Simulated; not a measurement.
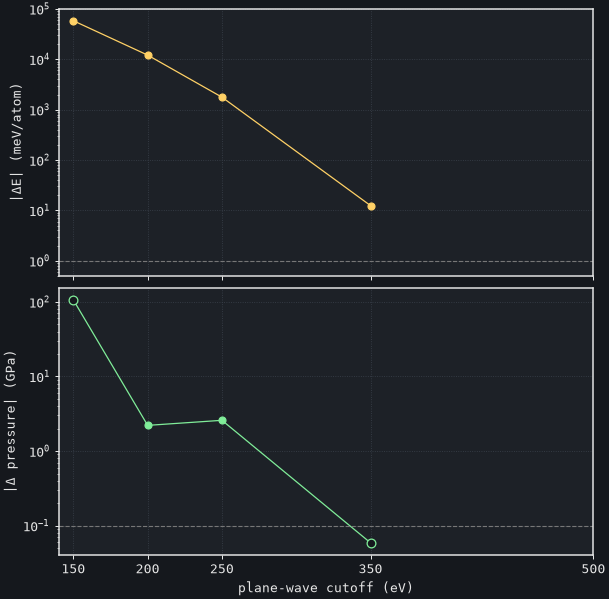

Scan of the plane-wave cutoff (density cutoff scaled with it).
The run: Pd (Fm-3m, 1 atom in the cell), by the program, DFT, PBE, PAW with the program's default frozen-core files, scalar-relativistic; 19×19×19 k-mesh, Fermi–Dirac smearing of 0.08 eV.
ΔE is the free energy less its value at the largest setting, 500 eV.
Dashed lines or grey bands mark the tolerance: 1 meV/atom and 0.1 GPa.
On logarithmic panels, open markers lie below the reference value and filled ones above.
The pressure holds the program's Pulay correction for the finite basis; without it, low cutoffs would be much further off.

> From which setting is the free energy converged to 1 meV/atom?

The free energy at the last setting but one, 350 eV, is still more than 1 meV/atom from the largest setting's value, so the scan doesn't show it converged. It is off by 58000 meV/atom at 150 eV, 1800 meV/atom at 250 eV and 12 meV/atom at 350 eV (always above it). The smaller bases give higher energies, which fall towards the limit as the basis grows.

> How does the pressure behave (tolerance 0.1 GPa)?

The pressure is within 0.1 GPa of the largest setting's value from 350 eV on. It is off by 110 GPa at 150 eV, 2.2 GPa at 200 eV and 2.6 GPa at 250 eV (on both sides of it).

Cost: 5 timed runs behind this needed 1.7 to 2.5 s of wall time each (median 1.8 s), on one thread (processor not recorded). The program was a development build.
